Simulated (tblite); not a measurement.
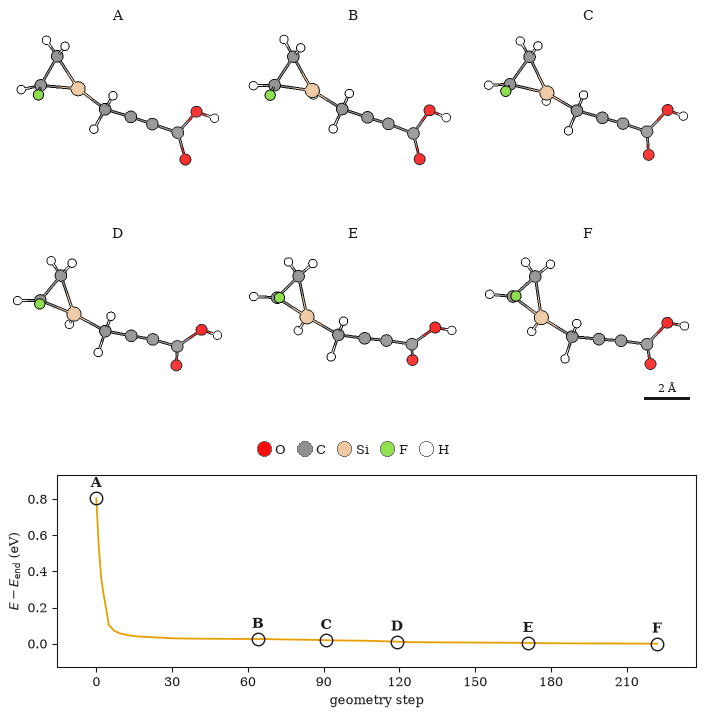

Frames of a relaxation of C6H7FO2Si, marked on the history of the run. Style: ball-and-stick. Shown from a free direction.

The calculation used GFN2-xTB geometry optimisation, gas phase (tblite 0.8.0). 

### Describe the path.

An H atom moves most after the best rigid fit: 1.34 Å. By element the largest moves are H 1.34 Å, O 1.01 Å, F 0.87 Å, Si 0.57 Å, C 0.53 Å. Near-neighbour distances that change, for instance: C–O 1.413 → 1.343 Å, C–Si 1.847 → 1.909 Å, C–O 1.257 → 1.205 Å, H–O 1.015 → 0.970 Å. Among the angles between lasting bonds that change: C–O–H 121.3° → 109.7°, O–C–C 122.8° → 112.0°, Si–C–H 116.2° → 124.5°. Among other motions, torsion angles change about C–Si by about 45°. The energy falls by 0.805 eV in 222 geometry steps. The run took 3 s on 1 thread of Arm Neoverse N1, on a shared host. From step 0 to 64: H atoms move most (0.24 Å), energy −0.779 eV. From step 64 to 91: an O atom moves most (0.56 Å), energy −0.007 eV. From step 91 to 119: an O atom moves most (0.45 Å), energy −0.008 eV. From step 119 to 171: an H atom moves most (0.41 Å), energy −0.008 eV. From step 171 to 222: an O atom moves most (0.30 Å), energy −0.003 eV.
